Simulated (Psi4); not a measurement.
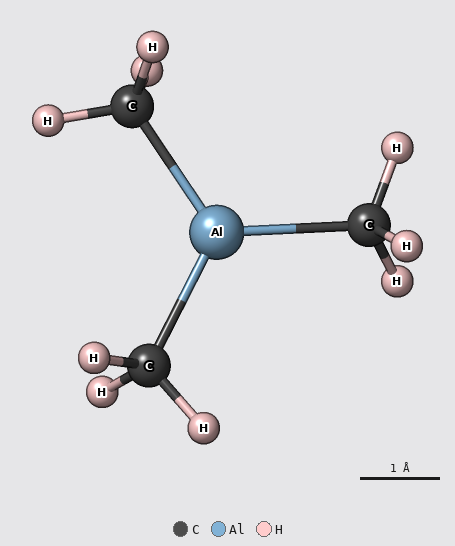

**Figure 1.** The structure (ball-and-stick view, seen at a tilt). Sticks mark near contacts. Bond lengths as drawn: Al–C 1.96 Å and C–H 1.09 to 1.10 Å.

## Single-point calculation of C3H9Al

System: C3H9Al.
Method: wB97M-V/def2-TZVPP, RKS (Psi4 1.11).

The geometry was optimised with PBE0/def2-TZVP.

**The input (run.py)**
```python
import psi4

psi4.set_memory(5500000000)
psi4.set_num_threads(2)
psi4.set_output_file('output.dat', False)

with open('c3h9al.xyz') as f:
    atoms = ''.join(f.readlines()[2:])
m = psi4.geometry('0 1\n' + atoms + 'symmetry c1')

options = {'basis': 'def2-TZVPP', 'scf_type': 'df', 'dft_radial_points': 99, 'dft_spherical_points': 590, 'dft_vv10_postscf': True}
psi4.set_options(options)

e, wfn = psi4.energy("wb97m-v", return_wfn=True)
print('E =', round(e, 9))
for k, v in sorted(psi4.core.scalar_variables().items()):
    print(f'{k:45s} {v:18.10f}')
```

**File c3h9al.xyz**
```
13
C3H9Al
C     -0.509702     1.694243    -0.823085
Al     0.014786    -0.012856    -0.019517
C      1.235727    -0.042625     1.511157
C     -0.685275    -1.692953    -0.741871
H     -0.105464     2.563926    -0.299155
H     -1.600167     1.797048    -0.850409
H     -0.175076     1.751272    -1.865299
H      2.204767     0.395109     1.244994
H      1.423401    -1.047466     1.897720
H      0.847388     0.565167     2.336029
H     -1.248484    -1.569186    -1.670153
H     -1.353362    -2.170635    -0.015195
H      0.119227    -2.412218    -0.929344
```

Command:
```bash
python run.py
```

**Log**
```
Psi4 1.11 release

   => Loading Basis Set <=

    Name: DEF2-TZVPP
    Role: ORBITAL
    Keyword: BASIS

         ---------------------------------------------------------
                                   SCF
                              RKS Reference
                        2 Threads,   5245 MiB Core
         ---------------------------------------------------------

  ==> Geometry <==

    Molecular point group: c1
    Full point group: C1

    Geometry (in Angstrom), charge = 0, multiplicity = 1:

       Center              X                  Y                   Z               Mass
    ------------   -----------------  -----------------  -----------------  -----------------
         C           -0.523595545422     1.707717598803    -0.804706891673    12.000000000000
         AL           0.000892454578     0.000618598803    -0.001138891673    26.981538530000
         C            1.221833454578    -0.029150401197     1.529535108327    12.000000000000
         C           -0.699168545422    -1.679478401197    -0.723492891673    12.000000000000
         H           -0.119357545422     2.577400598803    -0.280776891673     1.007825032230
         H           -1.614060545422     1.810522598803    -0.832030891673     1.007825032230
         H           -0.188969545422     1.764746598803    -1.846920891673     1.007825032230
         H            2.190873454578     0.408583598803     1.263372108327     1.007825032230
         H            1.409507454578    -1.033991401197     1.916098108327     1.007825032230
         H            0.833494454578     0.578641598803     2.354407108327     1.007825032230
         H           -1.262377545422    -1.555711401197    -1.651774891673     1.007825032230
         H           -1.367255545422    -2.157160401197     0.003183108327     1.007825032230
         H            0.105333454578    -2.398743401197    -0.910965891673     1.007825032230

  Running in c1 symmetry.

  Rotational constants: A =      0.16648  B =      0.16612  C =      0.08713 [cm^-1]
  Rotational constants: A =   4990.82660  B =   4980.15174  C =   2612.00731 [MHz]
  Nuclear repulsion =  151.180111947059373

  Charge       = 0
  Multiplicity = 1
  Electrons    = 40
  Nalpha       = 20
  Nbeta        = 20

  ==> Algorithm <==

  SCF Algorithm Type is DF.
  DIIS enabled.
  MOM disabled.
  Fractional occupation disabled.
  Guess Type is SAD.
  Energy threshold   = 1.00e-06
  Density threshold  = 1.00e-06
  Integral threshold = 1.00e-12

  ==> Primary Basis <==

  Basis Set: DEF2-TZVPP
    Blend: DEF2-TZVPP
    Number of shells: 101
    Number of basis functions: 261
    Number of Cartesian functions: 291
    Spherical Harmonics?: true
    Max angular momentum: 3

  ==> DFT Potential <==

   => LibXC <=

    Version 7.1.2

   => Composite Functional: WB97M-V <=

    wB97M-V Hyb-GGA Exchange-Correlation Functional

    Deriv               =              1
    GGA                 =           TRUE
    Meta                =           TRUE

    Exchange Hybrid     =           TRUE
    MP2 Hybrid          =          FALSE

   => Exchange-Correlation Functionals <=

    1.0000   wB97M-V exchange-correlation functional

   => Exact (HF) Exchange <=

    0.8500            HF,LR [omega = 0.3000]
    0.1500               HF

   => LibXC Density Thresholds  <==

    XC_HYB_MGGA_XC_WB97M_V:  1.00E-13

   => VV10 Non-Local Parameters <=

    VV10 B              =     6.0000E+00
    VV10 C              =     1.0000E-02

   => Molecular Quadrature <=

    Radial Scheme          =       TREUTLER
    Pruning Scheme         =           NONE
    Nuclear Scheme         =       TREUTLER

    Blocking Scheme        =         OCTREE
    BS radius alpha        =              1
    Pruning alpha          =              1
    Radial Points          =             99
    Spherical Points       =            590
    Total Points           =         717601
    Total Blocks           =           5018
    Max Points             =            256
    Max Functions          =            246
    Weights Tolerance      =       1.00E-15

   => Loading Basis Set <=

    Name: (DEF2-TZVPP AUX)
    Role: JKFIT
    Keyword: DF_BASIS_SCF

  ==> Integral Setup <==

  DFHelper Memory: AOs need 0.745 GiB; user supplied 0.745 GiB.
  SCF_SUBTYPE=INCORE selected. In-core MEM_DF algorithm will be used.
  Using in-core AOs.

  ==> MemDFJK: Density-Fitted J/K Matrices <==

    J tasked:                   Yes
    K tasked:                   Yes
    wK tasked:                  Yes
    Omega:                3.000E-01
    Memory [MiB]:               762
    Algorithm:                 Core
    Schwarz Cutoff:           1E-12
    Mask sparsity (%):       7.1755
    Fitting Condition:        1E-10

   => Auxiliary Basis Set <=

  Basis Set: (DEF2-TZVPP AUX)
    Blend: DEF2-UNIVERSAL-JKFIT
    Number of shells: 167
    Number of basis functions: 515
    Number of Cartesian functions: 602
    Spherical Harmonics?: true
    Max angular momentum: 4

  Cached 33.3% of DFT collocation blocks in 2.845 [GiB].

  Minimum eigenvalue in the overlap matrix is 4.6377314020E-04.
  Reciprocal condition number of the overlap matrix is 6.0273012535E-05.
    Using symmetric orthogonalization.

  ==> Pre-Iterations <==

  SCF Guess: Superposition of Atomic Densities via on-the-fly atomic UHF (no occupation information).

   -------------------------
    Irrep   Nso     Nmo
   -------------------------
     A        261     261
   -------------------------
    Total     261     261
   -------------------------

  VV10: post-SCF option active

  ==> Iterations <==

                           Total Energy        Delta E     RMS |[F,P]|

   @DF-RKS iter SAD:  -361.16573272504201   -3.61166e+02   0.00000e+00
   @DF-RKS iter   1:  -361.82923130887184   -6.63499e-01   3.77953e-03 DIIS/ADIIS
   @DF-RKS iter   2:  -362.04248105547049   -2.13250e-01   2.71045e-03 DIIS/ADIIS
   @DF-RKS iter   3:  -362.29725653178429   -2.54775e-01   1.31187e-04 DIIS/ADIIS
   @DF-RKS iter   4:  -362.29816802641170   -9.11495e-04   4.31672e-05 DIIS
   @DF-RKS iter   5:  -362.29824066597257   -7.26396e-05   8.67996e-06 DIIS
   @DF-RKS iter   6:  -362.29824631187859   -5.64591e-06   1.25176e-06 DIIS
   @DF-RKS iter   7:  -362.29824648051709   -1.68639e-07   3.59406e-07 DIIS
  Energy and wave function converged.

  ==> Computing Non-Self-Consistent VV10 Energy Correction <==

  ==> Post-Iterations <==

   Electrons on quadrature grid:
      Ntotal   =   40.0000005511 ; deviation = 5.511e-07

    Orbital Energies [Eh]
    ---------------------

    Doubly Occupied:

       1A    -56.270279     2A    -10.304113     3A    -10.304032
       4A    -10.304025     5A     -4.257216     6A     -2.776071
       7A     -2.767244     8A     -2.767237     9A     -0.798498
      10A     -0.783280    11A     -0.783205    12A     -0.494127
      13A     -0.494033    14A     -0.492922    15A     -0.482010
      16A     -0.481989    17A     -0.477765    18A     -0.473418
      19A     -0.361930    20A     -0.361885

    Virtual:

      21A      0.042791    22A      0.054892    23A      0.105402
      24A      0.105467    25A      0.153338    26A      0.167283
      27A      0.171213    28A      0.171828    29A      0.178029
      30A      0.179230    31A      0.209908    32A      0.221994
      33A      0.222210    34A      0.245419    35A      0.261662
      36A      0.262292    37A      0.282448    38A      0.283593
      39A      0.318121    40A      0.325062    41A      0.329400
      42A      0.330073    43A      0.349908    44A      0.363656
      45A      0.365312    46A      0.369150    47A      0.390232
      48A      0.390559    49A      0.455653    50A      0.484704
      51A      0.495017    52A      0.495485    53A      0.528002
      54A      0.529003    55A      0.537126    56A      0.541563
      57A      0.549436    58A      0.551599    59A      0.619342
      60A      0.620746    61A      0.664370    62A      0.711362
      63A      0.714116    64A      0.717152    65A      0.732737
      66A      0.756515    67A      0.764769    68A      0.808337
      69A      0.809626    70A      0.850562    71A      0.851379
      72A      0.874261    73A      0.913469    74A      0.914405
      75A      0.950363    76A      0.969232    77A      0.971584
      78A      0.993614    79A      1.000626    80A      1.010901
      81A      1.030129    82A      1.032916    83A      1.042508
      84A      1.083672    85A      1.107203    86A      1.113216
      87A      1.114497    88A      1.128403    89A      1.144147
      90A      1.149046    91A      1.157200    92A      1.157599
      93A      1.187753    94A      1.246711    95A      1.272064
      96A      1.296363    97A      1.298384    98A      1.344441
      99A      1.346681   100A      1.362135   101A      1.364215
     102A      1.411919   103A      1.449365   104A      1.498053
     105A      1.521586   106A      1.523671   107A      1.526713
     108A      1.527943   109A      1.546593   110A      1.552845
     111A      1.567426   112A      1.568097   113A      1.575702
     114A      1.577265   115A      1.590077   116A      1.591303
     117A      1.641974   118A      1.678374   119A      1.679459
     120A      1.738090   121A      1.897723   122A      2.015054
     123A      2.017703   124A      2.053168   125A      2.058644
     126A      2.159713   127A      2.201607   128A      2.215256
     129A      2.215647   130A      2.319984   131A      2.509894
     132A      2.513705   133A      2.582105   134A      2.593693
     135A      2.594940   136A      2.626036   137A      2.654465
     138A      2.655720   139A      2.726907   140A      2.789574
     141A      2.790729   142A      2.848062   143A      2.879388
     144A      2.880255   145A      2.880688   146A      2.916523
     147A      2.920903   148A      2.942153   149A      2.943530
     150A      2.947351   151A      2.958618   152A      2.966127
     153A      2.999371   154A      3.050823   155A      3.051852
     156A      3.055679   157A      3.080333   158A      3.081455
     159A      3.171284   160A      3.174915   161A      3.188811
     162A      3.191372   163A      3.251629   164A      3.252520
     165A      3.313824   166A      3.332550   167A      3.396619
     168A      3.396980   169A      3.411580   170A      3.412353
     171A      3.415076   172A      3.455941   173A      3.456513
     174A      3.500758   175A      3.503114   176A      3.537264
     177A      3.538441   178A      3.557169   179A      3.566371
     180A      3.605927   181A      3.607620   182A      3.610255
     183A      3.610426   184A      3.669837   185A      3.686896
     186A      3.688640   187A      3.692901   188A      3.694974
     189A      3.712729   190A      3.838413   191A      3.880523
     192A      3.883085   193A      3.914167   194A      3.917973
     195A      3.925997   196A      3.953385   197A      3.954336
     198A      4.019109   199A      4.021064   200A      4.044537
     201A      4.046866   202A      4.083100   203A      4.086854
     204A      4.104466   205A      4.136269   206A      4.137215
     207A      4.157438   208A      4.194518   209A      4.194911
     210A      4.197063   211A      4.206842   212A      4.213969
     213A      4.216541   214A      4.321613   215A      4.321998
     216A      4.322180   217A      4.364317   218A      4.367290
     219A      4.583546   220A      4.584863   221A      4.585022
     222A      4.586278   223A      4.596752   224A      4.596895
     225A      4.641146   226A      4.679706   227A      4.681389
     228A      5.052384   229A      5.053652   230A      5.057035
     231A      5.118055   232A      5.118585   233A      5.122670
     234A      5.124287   235A      5.132376   236A      5.133101
     237A      5.151979   238A      5.177779   239A      5.178721
     240A      5.220849   241A      5.236275   242A      5.238332
     243A      5.354739   244A      5.372403   245A      5.372500
     246A      5.381760   247A      5.407855   248A      5.408578
     249A      5.642879   250A      5.643573   251A      5.644995
     252A      5.652930   253A      5.654675   254A      5.680778
     255A      8.956284   256A      9.454733   257A      9.889764
     258A      9.891188   259A     23.642413   260A     23.706753
     261A     23.712421

    Final Occupation by Irrep:
              A
    DOCC [    20 ]
    NA   [    20 ]
    NB   [    20 ]

  @DF-RKS Final Energy:  -362.13763451491752

   => Energetics <=

    Nuclear Repulsion Energy =            151.1801119470593733
    One-Electron Energy =                -797.1763263905701251
    Two-Electron Energy =                 311.2613553974346701
    DFT Exchange-Correlation Energy =     -27.5637129073135760
    Empirical Dispersion Energy =           0.0000000000000000
    VV10 Nonlocal Energy =                  0.1609374384721376
    Total Energy =                       -362.1376345149175222

Computation Completed

Properties will be evaluated at   0.000000,   0.000000,   0.000000 [a0]

Properties computed using the SCF density matrix

 Multipole Moments:

 ------------------------------------------------------------------------------------
     Multipole            Electronic (a.u.)      Nuclear  (a.u.)        Total (a.u.)
 ------------------------------------------------------------------------------------

 L = 1.  Multiply by 2.5417464519 to convert [e a0] to [Debye]
 Dipole X            :          0.0125741           -0.0128385           -0.0002643
 Dipole Y            :          0.0074039           -0.0059282            0.0014757
 Dipole Z            :         -0.0154312            0.0147348           -0.0006964
 Magnitude           :                                                    0.0016530

 ------------------------------------------------------------------------------------

	total time  =         49 seconds =       0.82 minutes
```

**Standard output**
```
E = -362.137634515
CURRENT ENERGY                                   -362.1376345149
CURRENT REFERENCE ENERGY                         -362.1376345149
DD SOLVATION ENERGY                                 0.0000000000
DFT FUNCTIONAL TOTAL ENERGY                      -362.1376345149
DFT TOTAL ENERGY                                 -362.1376345149
DFT VV10 ENERGY                                     0.1609374385
DFT XC ENERGY                                     -27.5637129073
GRID ELECTRONS ALPHA                               20.0000002755
GRID ELECTRONS BETA                                20.0000002755
GRID ELECTRONS TOTAL                               40.0000005511
NUCLEAR REPULSION ENERGY                          151.1801119471
ONE-ELECTRON ENERGY                              -797.1763263906
PCM POLARIZATION ENERGY                             0.0000000000
PE ENERGY                                           0.0000000000
SCF ITERATION ENERGY                             -362.2982464805
SCF ITERATIONS                                      7.0000000000
SCF TOTAL ENERGY                                 -362.1376345149
TWO-ELECTRON ENERGY                               311.2613553974
XC GRID RADIAL POINTS                              99.0000000000
XC GRID SPHERICAL POINTS                          590.0000000000
XC GRID TOTAL POINTS                           717601.0000000000
```

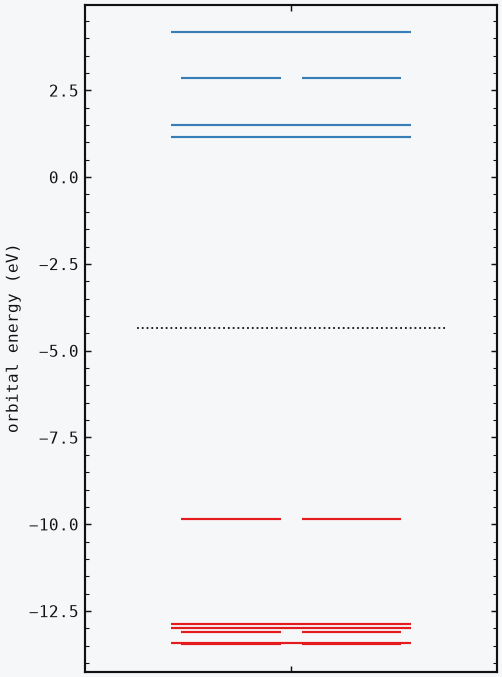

**Figure 2.** Orbital energies near the frontier; the dotted line parts filled from empty levels, and levels within 0.02 eV of each other stand side by side. Highest filled −9.85 eV, lowest empty 1.16 eV, 11.01 eV apart.

**Results in brief**

- outcome: converged
- total energy: −362.137635 hartree
- basis functions: 261
- HOMO: −9.85 eV
- LUMO: 1.16 eV
- dipole moment: 0.00 D
- hardware: 2 threads of Intel Xeon (Granite Rapids), 192 GiB of memory available, shared host
- wall time: 51 s (CPU time 2.9 min)
- peak memory: 3.9 GiB
